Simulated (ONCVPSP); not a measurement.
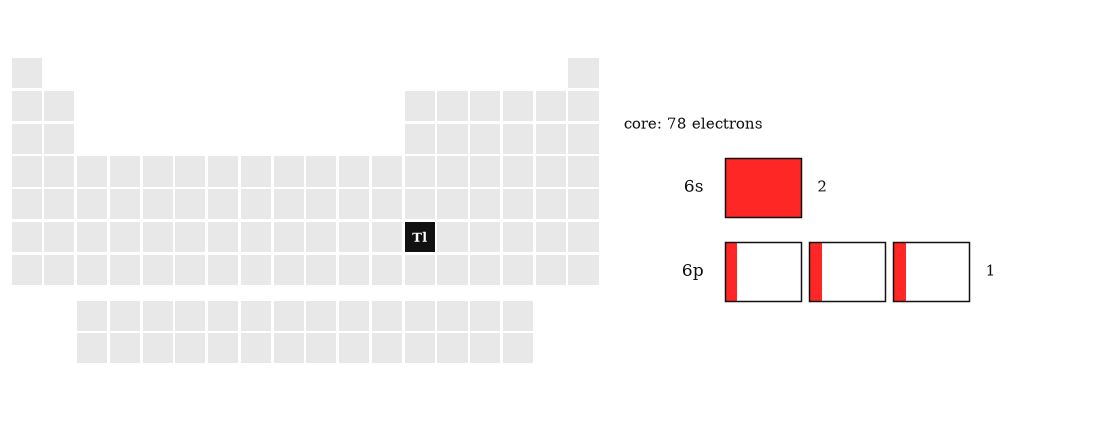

Fig. 1: Left, the place of thallium in the periodic table; right, the valence shells of the reference configuration: a box for each of the 2l + 1 orbitals, shaded by the share of the shell that is filled, with the electron count at the right.

Pseudopotential generation for Tl

System: thallium (Tl, Z = 81), core [Xe] 4f14 5d10, reference valence 6s2 6p1, valence charge 3.
Method: ONCV potential, LDA (Perdew-Zunger), fully relativistic, made with ONCVPSP 4.0.1.

Input:
```
# ATOM AND REFERENCE CONFIGURATION
# atsym  z   nc   nv     iexc    psfile
  Tl 81.00   13    2        3      upf
#
#   n    l    f
    1    0    2.00
    2    0    2.00
    2    1    6.00
    3    0    2.00
    3    1    6.00
    3    2   10.00
    4    0    2.00
    4    1    6.00
    4    2   10.00
    4    3   14.00
    5    0    2.00
    5    1    6.00
    5    2   10.00
    6    0    2.00
    6    1    1.00
#
# PSEUDOPOTENTIAL AND OPTIMIZATION
# lmax
    2
#
#   l,   rc,      ep,       ncon, nbas, qcut
    0    1.90    0.00    4    8    3.40
    1    2.85    0.00    4    8    2.50
    2    2.60    0.35    3    7    3.60
#
# LOCAL POTENTIAL
# lloc, lpopt,  rc(5),   dvloc0
    4    5    1.70    0.00
#
# VANDERBILT-KLEINMAN-BYLANDER PROJECTORs
# l, nproj, debl
    0    1    1.30
    1    3    1.00
    2    2    0.40
#
# MODEL CORE CHARGE
# icmod, fcfact, rcfact
    1    0.40    0.00
#
# LOG DERIVATIVE ANALYSIS
# epsh1, epsh2, depsh
   -2.00    5.00    0.02
#
# OUTPUT GRID
# rlmax, drl
    6.00    0.01
#
# TEST CONFIGURATIONS
# ncnf
    4
# nvcnf
#   n    l    f
    2
    6    0    2.00
    6    1    0.00
#
    2
    6    0    1.00
    6    1    0.00
#
    2
    6    0    2.00
    6    1    0.50
#
    2
    6    0    1.00
    6    1    2.00
#
```

Hardware: 1 CPU thread, shared host.

Command:
```bash
oncvpspr.x < Tl.dat > Tl.out
```

Output (extracts):
```
ONCVPSP  (Optimized Norm-Conservinng Vanderbilt PSeudopotential)
relativistic version 4.0.1

#   n    l    f        energy (Ha)
    1    0    2.00    -3.1392341D+03
    2    0    2.00    -5.5850956D+02
    2    1    6.00    -4.6035820D+02    -5.3620202D+02
    3    0    2.00    -1.3328066D+02
    3    1    6.00    -1.0635656D+02    -1.2321461D+02
    3    2   10.00    -8.6115491D+01    -8.9717784D+01
    4    0    2.00    -2.9716840D+01
    4    1    6.00    -2.1275931D+01    -2.5383969D+01
    4    2   10.00    -1.3432008D+01    -1.4198331D+01
    4    3   14.00    -4.1151713D+00    -4.2843358D+00
    5    0    2.00    -4.8106170D+00
    5    1    6.00    -2.5992467D+00    -3.3507811D+00
    5    2   10.00    -5.4055314D-01    -6.2185894D-01
    6    0    2.00    -3.6035415D-01
    6    1    1.00    -8.4792666D-02    -1.2459283D-01

Reference configufation results
  iterations    24
  all-electron total energy (Ha)   -2.02778319D+04

Begin loop to  construct optimized pseudo wave functions
and semi-local pseudopoentials for all angular momenta

Calculating optimized projector #   1

 for l=   0

    Fraction of norm inside rc  0.268719
    Optimizing pswf for qcut=   3.41 a_B^-1,  ecut=   5.80 Ha
    Residual kinetic energy error=  8.48D-04 Ha
 ERROR pspot:  first pseudo wave function has node,          program will stop
 ERROR pspot: try changing psp parameters for this l
```

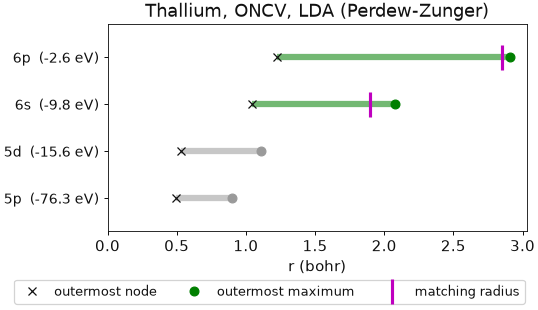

Fig. 2: Outer shells of the all-electron reference atom: each bar runs from the outermost node (or the nucleus) to the outermost maximum of u(r); the tick is the radius chosen for the pseudo-wave. Shells without a tick have no pseudo-wave of their own. Levels, nodes and maxima are from ld1.x, scalar-relativistic.

- Radii against the shells: 6s: 1.90 bohr, between node and maximum; 6p: 2.85 bohr, between node and maximum.

What the run reported:

```tsv
quantity	value
outcome	ended with an error
```

Diagnosis:

The generator stopped with the message “ERROR pspot: first pseudo wave function has node, program will stop”. In words: the optimised pseudo-wave of the first projector has a node, so the radial equation cannot be inverted for a potential. It was at work on the s channel when it stopped.

The ONCVPSP run behind this lasted 0.3 s of wall time on one thread (processor not recorded).
